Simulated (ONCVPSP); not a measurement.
**An ONCV potential for zinc, from input to tests**

Do these settings give a usable potential? It is generated, then checked for transferability, scattering, ghosts and hardness.

The numbers are computed with ONCVPSP 4.0.1 (PBE, scalar-relativistic, spin-unpolarised reference atom).

### 1 Starting point

The settings as typed:

* element: zinc (Zn, Z = 30)
* type: optimised norm-conserving Vanderbilt (ONCV)
* frozen core: [Ne] 3s2
* valence charge: 18
* reference configuration: 3p6 3d10 4s2
* partial waves: 4s: rc 2.05 bohr, ncon 3, nbas 8, qcut 3.7 1/bohr, 3 projectors, debl 3.2 Ha; 3p: rc 0.90 bohr, ncon 4, nbas 8, qcut 14.1 1/bohr, 2 projectors, debl 2.2 Ha; 3d: rc 1.00 bohr, ncon 3, nbas 8, qcut 14.8 1/bohr, 2 projectors, debl 1.8 Ha
* local potential: polynomial inside 0.85 bohr (lpopt 5, dvloc0 2 Ha)
* core correction: polynomial model core, fcfact 0.4

An earlier all-electron run gives the scale for the radii.

All-electron outer shells of the reference configuration (PBE, scalar-relativistic, ld1.x):

```
shell  level (eV)  outermost node (bohr)  outermost maximum (bohr)
   3s     -129.23                   0.28                      0.59
   3p      -83.40                   0.25                      0.59
   3d      -10.14                      –                      0.57
   4s       -5.98                   0.85                      2.09
   4p       -1.12                   0.92                      3.08
```

### 2 The generation run

The input, Zn.dat:

```
# ATOM AND REFERENCE CONFIGURATION
# atsym  z   nc   nv     iexc    psfile
  Zn 30.00    4    3        4      upf
#
#   n    l    f
    1    0    2.00
    2    0    2.00
    2    1    6.00
    3    0    2.00
    3    1    6.00
    3    2   10.00
    4    0    2.00
#
# PSEUDOPOTENTIAL AND OPTIMIZATION
# lmax
    2
#
#   l,   rc,      ep,       ncon, nbas, qcut
    0    2.05    0.00    3    8    3.70
    1    0.90    0.00    4    8   14.10
    2    1.00    0.00    3    8   14.80
#
# LOCAL POTENTIAL
# lloc, lpopt,  rc(5),   dvloc0
    4    5    0.85    2.00
#
# VANDERBILT-KLEINMAN-BYLANDER PROJECTORs
# l, nproj, debl
    0    3    3.20
    1    2    2.20
    2    2    1.80
#
# MODEL CORE CHARGE
# icmod, fcfact, rcfact
    1    0.40    0.00
#
# LOG DERIVATIVE ANALYSIS
# epsh1, epsh2, depsh
   -5.00    5.00    0.04
#
# OUTPUT GRID
# rlmax, drl
    6.00    0.01
#
# TEST CONFIGURATIONS
# ncnf
    4
# nvcnf
#   n    l    f
    3
    3    1    6.00
    3    2   10.00
    4    0    1.00
#
    3
    3    1    6.00
    3    2   10.00
    4    0    0.00
#
    3
    3    1    6.00
    3    2    9.00
    4    0    0.00
#
    4
    3    1    6.00
    3    2   10.00
    4    0    0.00
    4    1    2.00
#
```

Command:

```console
$ oncvpsp.x < Zn.dat > Zn.out
```

Output in Zn.out (without the consistency checks and plot data):

```text
ONCVPSP  (Optimized Norm-Conservinng Vanderbilt PSeudopotential)
scalar-relativistic version 4.0.1

#   n    l    f        energy (Ha)
    1    0    2.00    -3.5006446E+02
    2    0    2.00    -4.2567923E+01
    2    1    6.00    -3.6897366E+01
    3    0    2.00    -4.7492011E+00
    3    1    6.00    -3.0649849E+00
    3    2   10.00    -3.7265387E-01
    4    0    2.00    -2.1971926E-01

Reference configufation results
  iterations    29
  all-electron total energy (Ha)   -1.79601874D+03

Begin loop to  construct optimized pseudo wave functions
and semi-local pseudopoentials for all angular momenta

   Wellstate for l =  0  n =  6
     eigenvalue =   2.9803
     asymptotic potential =   3.4803
     half-point radius =  3.4406

   Wellstate for l =  0  n =  7
     eigenvalue =   6.1803
     asymptotic potential =   6.6803
     half-point radius =  3.2495

Calculating optimized projector #   1

 for l=   0

    Fraction of norm inside rc  0.325770
    Optimizing pswf for qcut=   3.70 a_B^-1,  ecut=   6.85 Ha
    Residual kinetic energy error=  1.40D-04 Ha

    Energy error per electron        Cutoff
         Ha          eV             Ha
         0.01000     0.27211        3.34
         0.00100     0.02721        5.27
         0.00010     0.00272        7.83
         0.00001     0.00027       43.43

Calculating optimized projector #   2

 for l=   0

    Fraction of norm inside rc  0.141034
    Optimizing pswf for qcut=   3.70 a_B^-1,  ecut=   6.85 Ha
    Residual kinetic energy error=  1.93D-02 Ha

    Energy error per electron        Cutoff
         Ha          eV             Ha
         0.01000     0.27211        7.49
         0.00100     0.02721       16.84
         0.00010     0.00272       56.62
         0.00001     0.00027       82.55

Calculating optimized projector #   3

 for l=   0

    Fraction of norm inside rc  0.147651
    Optimizing pswf for qcut=   3.70 a_B^-1,  ecut=   6.85 Ha
    Residual kinetic energy error=  3.74D-01 Ha

    Energy error per electron        Cutoff
         Ha          eV             Ha
         0.01000     0.27211       16.80
         0.00100     0.02721       49.58
         0.00010     0.00272       73.61
         0.00001     0.00027       93.05

WARNING wellstate: negative energy specified for n= 4 l=  1
WARNING scattering state with energy  0.25000000
WARNING will be used for the first projector

   Wellstate for l =  1  n =  4
     eigenvalue =   0.2500
     asymptotic potential =   0.7500
     half-point radius =  3.1473

Calculating optimized projector #   1

 for l=   1

    Fraction of norm inside rc  0.774389
    Optimizing pswf for qcut=  14.11 a_B^-1,  ecut=  99.58 Ha
    Residual kinetic energy error=  1.57D-06 Ha

    Energy error per electron        Cutoff
         Ha          eV             Ha
         0.01000     0.27211       38.56
         0.00100     0.02721       47.45
         0.00010     0.00272       56.43
         0.00001     0.00027       86.22

Calculating optimized projector #   2

 for l=   1

    Fraction of norm inside rc  0.035479
    Optimizing pswf for qcut=  14.11 a_B^-1,  ecut=  99.58 Ha
    Residual kinetic energy error=  4.65D-07 Ha

    Energy error per electron        Cutoff
         Ha          eV             Ha
         0.01000     0.27211       28.31
         0.00100     0.02721       39.55
         0.00010     0.00272       48.48
         0.00001     0.00027       74.16

   Wellstate for l =  2  n =  4
     eigenvalue =   1.4273
     asymptotic potential =   1.9273
     half-point radius =  2.4288

Calculating optimized projector #   1

 for l=   2

    Fraction of norm inside rc  0.674502
    Optimizing pswf for qcut=  14.80 a_B^-1,  ecut= 109.48 Ha
    Residual kinetic energy error=  7.52D-06 Ha

    Energy error per electron        Cutoff
         Ha          eV             Ha
         0.01000     0.27211       75.19
         0.00100     0.02721       88.29
         0.00010     0.00272       98.55
         0.00001     0.00027      109.15

Calculating optimized projector #   2

 for l=   2

    Fraction of norm inside rc  0.104843
    Optimizing pswf for qcut=  14.80 a_B^-1,  ecut= 109.48 Ha
    Residual kinetic energy error=  5.09D-06 Ha

    Energy error per electron        Cutoff
         Ha          eV             Ha
         0.01000     0.27211       69.97
         0.00100     0.02721       85.54
         0.00010     0.00272       97.30
         0.00001     0.00027      106.96

Construct Vanderbilt / Kleinmman-Bylander projectors

B matrix Hermiticity error, ll=   0
   1   2   -1.5002E-04
   1   3    1.6740E-04
   2   3    2.1845E-04

  Orthonormal projector coefficients  1.7470E+01  5.0575E+00  8.8233E-01

B matrix Hermiticity error, ll=   1
   1   2    4.5005E-04

  Orthonormal projector coefficients  3.8813E+00 -7.5050E-01

B matrix Hermiticity error, ll=   2
   1   2    2.9214E-04

  Orthonormal projector coefficients -1.5386E+01 -4.1502E+00

Model core correction analysis
  based on d2Exc/dn_idn_j

d2excae - all-electron derivatives

   -3.956099D-02   -2.971157D-02   -2.067121D-03
   -2.972302D-02   -2.733806D-02   -4.285792D-03
   -2.170835D-03   -4.869450D-03   -7.921757D-03

d2excps - pseudofunction derivatives with no core correction

   -4.429852D-02   -3.566736D-02   -1.789973D-03
   -3.567898D-02   -3.132992D-02   -4.290615D-03
   -1.894792D-03   -4.880648D-03   -7.894933D-03

rms 2nd derivative error    3.487721E-03

Polynomial model core charge

d2excps - pseudofunction derivatives with core correction

   -3.818500D-02   -3.176682D-02   -1.722646D-03
   -3.177818D-02   -2.847626D-02   -4.184153D-03
   -1.826314D-03   -4.767682D-03   -7.768861D-03

rms 2nd derivative error    1.150746E-03

Pseudoatom total energy -173.884846

Diagnostic tests using Vanderbilt-Kleinman-Bylander pseudopotentials
  1 or more projectors used as specified by nproj input data

   l    rcore       rmatch      e in        delta e   norm test  slope test

   0   2.0601126   2.1226621  -0.2197193   0.0000242   1.0000682   1.0036000
   0   2.0601126   2.1226621   2.9802807   0.0002436   1.0007255   1.0007255
   0   2.0601126   2.1226621   6.1802807   0.0000651   1.0003414   1.0003414

   1   0.9023388   0.9297357  -3.0649849  -0.0000305   1.0002370   1.0002844
   1   0.9023388   0.9297357   0.2500000   0.0000265   1.0005029   1.0005029

   2   1.0049241   1.0354358  -0.3726539  -0.0000786   1.0001395   1.0000713
   2   1.0049241   1.0354358   1.4273461  -0.0000106   1.0003658   1.0003658

 Testing for bound ghosts
   n   l    E NL Schr. Eq   E Basis Diag.   E Cutoff

   1   0       -0.219695       -0.212791     81.74

   2   1       -3.065015       -3.064335    371.93

   3   2       -0.372732       -0.359071    340.99

 Testing for highly-localized positive-energy ghosts
       l    <radius>/rc     E Basis Diag.   E Cutoff

       0        0.202951        2.848705     81.74  WARNING - GHOST(+)

Test configuration 0

   n   l     f        eae           eps        diff
   1   0  2.0000 -350.06445616
   2   0  2.0000  -42.56792348
   2   1  6.0000  -36.89736575
   3   0  2.0000   -4.74920109
   3   1  6.0000   -3.06498485   -3.06501533   -3.05D-05
   3   2 10.0000   -0.37265387   -0.37273243   -7.86D-05
   4   0  2.0000   -0.21971926   -0.21969507    2.42D-05

    Total energies and differences
      AE_ref= -1.79601874D+03  AE_tst= -1.79601874D+03  dif=  0.00D+00
      PS_ref= -1.73884846D+02  PS_tst= -1.73884846D+02  dif=  1.19D-12
      PSP excitation error= -1.19D-12

Test configuration 1

   n   l     f        eae           eps        diff
   1   0  2.0000 -350.42135238
   2   0  2.0000  -42.91734076
   2   1  6.0000  -37.24740084
   3   0  2.0000   -5.10449800
   3   1  6.0000   -3.42081080   -3.41911033    1.70D-03
   3   2 10.0000   -0.72618666   -0.72552351    6.63D-04
   4   0  1.0000   -0.51441851   -0.51501634   -5.98D-04

    Total energies and differences
      AE_ref= -1.79601874D+03  AE_tst= -1.79565534D+03  dif=  3.63D-01
      PS_ref= -1.73884846D+02  PS_tst= -1.73521190D+02  dif=  3.64D-01
      PSP excitation error= -2.54D-04

Test configuration 2

   n   l     f        eae           eps        diff
   1   0  2.0000 -350.83756540
   2   0  2.0000  -43.32207430
   2   1  6.0000  -37.65307431
   3   0  2.0000   -5.51656336
   3   1  6.0000   -3.83325218   -3.82943455    3.82D-03
   3   2 10.0000   -1.13393886   -1.13262788    1.31D-03

    Total energies and differences
      AE_ref= -1.79601874D+03  AE_tst= -1.79497759D+03  dif=  1.04D+00
      PS_ref= -1.73884846D+02  PS_tst= -1.72842014D+02  dif=  1.04D+00
      PSP excitation error= -1.68D-03

Test configuration 3

   n   l     f        eae           eps        diff
   1   0  2.0000 -351.62881192
   2   0  2.0000  -44.13272502
   2   1  6.0000  -38.46184034
   3   0  2.0000   -6.28704514
   3   1  6.0000   -4.59603184   -4.59414773    1.88D-03
   3   2  9.0000   -1.86385530   -1.86218050    1.67D-03

    Total energies and differences
      AE_ref= -1.79601874D+03  AE_tst= -1.79348800D+03  dif=  2.53D+00
      PS_ref= -1.73884846D+02  PS_tst= -1.71353817D+02  dif=  2.53D+00
      PSP excitation error= -2.87D-04

Test configuration 4

   n   l     f        eae           eps        diff
   1   0  2.0000 -350.21604895
   2   0  2.0000  -42.71095893
   2   1  6.0000  -37.04090446
   3   0  2.0000   -4.90057080
   3   1  6.0000   -3.21675514   -3.21318187    3.57D-03
   3   2 10.0000   -0.52061130   -0.51906887    1.54D-03
   4   1  2.0000   -0.10519490   -0.10525804   -6.31D-05

    Total energies and differences
      AE_ref= -1.79601874D+03  AE_tst= -1.79563073D+03  dif=  3.88D-01
      PS_ref= -1.73884846D+02  PS_tst= -1.73495719D+02  dif=  3.89D-01
      PSP excitation error= -1.11D-03
```

Wall time 3.2 s (1 thread, shared host).

The projector energies used in the p channel were -3.065, 0.250 Ha; the program set a typed value aside.

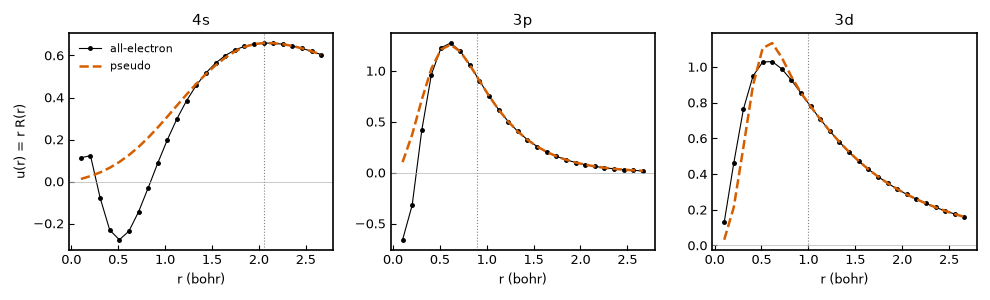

Bound waves of the atom and their pseudo partners (4s, 3p, 3d), with the matching radii dotted. The curves join 26 sampled radii, too few to resolve the innermost nodes.

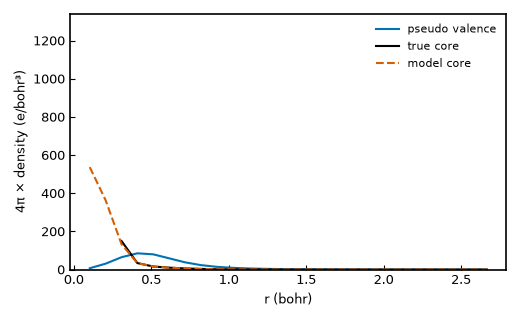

Valence density, true core and model core. The true core is left out near the nucleus, where the program caps it.

### 3 Transferability, from the output's test configurations

Excitation and ionisation energies from 3p6 3d10 4s2, with the error of the potential.

```tsv
valence configuration	charge	ΔE all-electron (eV)	error AE − PS (meV)
3p6 3d10 4s1	+1	9.889	-6.9
3p6 3d10 4s0	+2	28.331	-46
3p6 3d9 4s0	+3	68.865	-7.8
3p6 3d10 4s0 4p2	0	10.558	-30
```

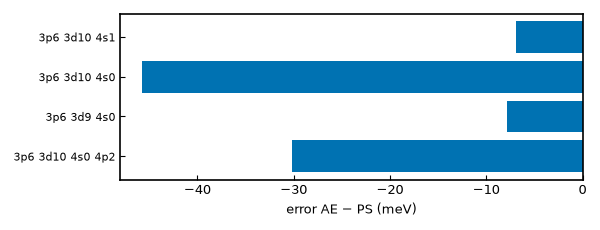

Error of the potential in each test configuration.

### 4 Scattering by logarithmic derivatives

Taken from the files of the generation run. The phase is arctan(r·R′/R) of the radial function R, unwrapped, with energies in Ha. A pole is an energy at which the radial function vanishes at the test radius. The pseudo phase is shifted by a multiple of π to meet the all-electron one at the reference energy. Levels narrower than the energy grid can be missing from the poles. n/a: a narrow level or a reset projector energy made the automatic matching unsafe. The last column is the largest difference on the grid between −0.5 and +0.5 Ha.

| channel | radius (bohr) | reference (Ha) | poles AE | poles PS | window around the reference with phases within 0.05 rad (Ha) | largest difference near zero (rad) |
| --- | --- | --- | --- | --- | --- | --- |
| s | 2.08 | -0.22 | 1.41 | 1.41 | n/a | n/a |
| p | 0.91 | -3.06 | 0.09 | 0.09 | the whole range | 0.000 |
| d | 1.02 | -0.37 | 1.51 | 1.51 | the whole range | 0.000 |

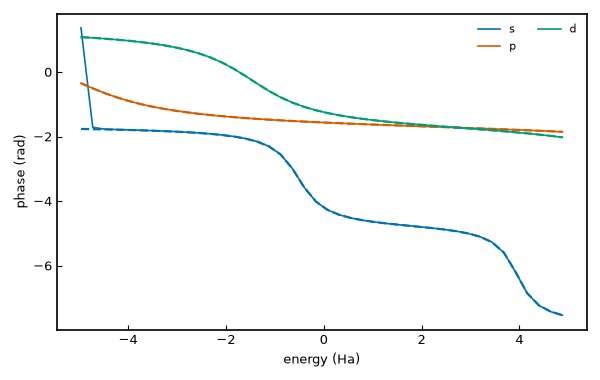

Phases by channel: all-electron solid, pseudo dashed.

### 5 Plane-wave cutoff and ghosts

From the same output: the cutoffs (Ha) at which the residual kinetic energy of the hardest occupied pseudo-wave falls to 1 and 0.1 mHa per electron are 88 Ha and 99 Ha.

The program's own ghost test: no bound ghost flagged; GHOST(+) flagged for s at 77.5 eV.

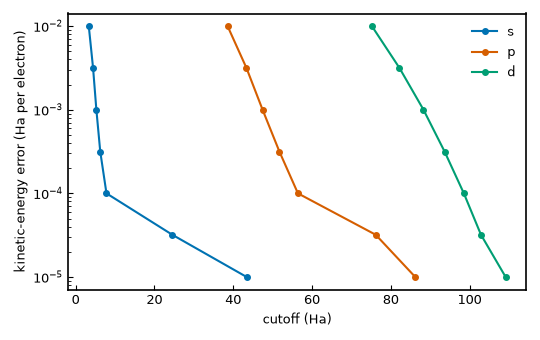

Convergence profile of the first projector's wave in each channel.

### 6 Summary of results

| quantity | value |
| --- | --- |
| cutoffs for 1 and 0.1 mHa per electron, occupied waves | 88 Ha and 99 Ha |
| bound ghosts | none found |
| GHOST(+) flags | s at 78 eV |
| largest test error (AE − PS) | -46 meV, for 3p6 3d10 4s0 |
| largest phase difference near zero energy, channels read | 0.000 rad |
| rms error of d²Exc/dn², without and with the model core | 3.49 and 1.15 mHa |
| projector energies reset by the program | p: -3.065, 0.250 Ha |

**Reading.** By total energies transferability is fair: the largest error is 46 meV on 28.3 eV, for 3p6 3d10 4s0. The potential is very hard: the looser tolerance needs 88 Ha. At the looser tolerance the 3d wave is the slowest; 3p needs 47 Ha. It is free of bound ghosts as far as tested. Near zero energy the phases of the channels with partial waves that could be evaluated agree within 0.001 rad. The program also flags highly localised states, GHOST(+) (s).
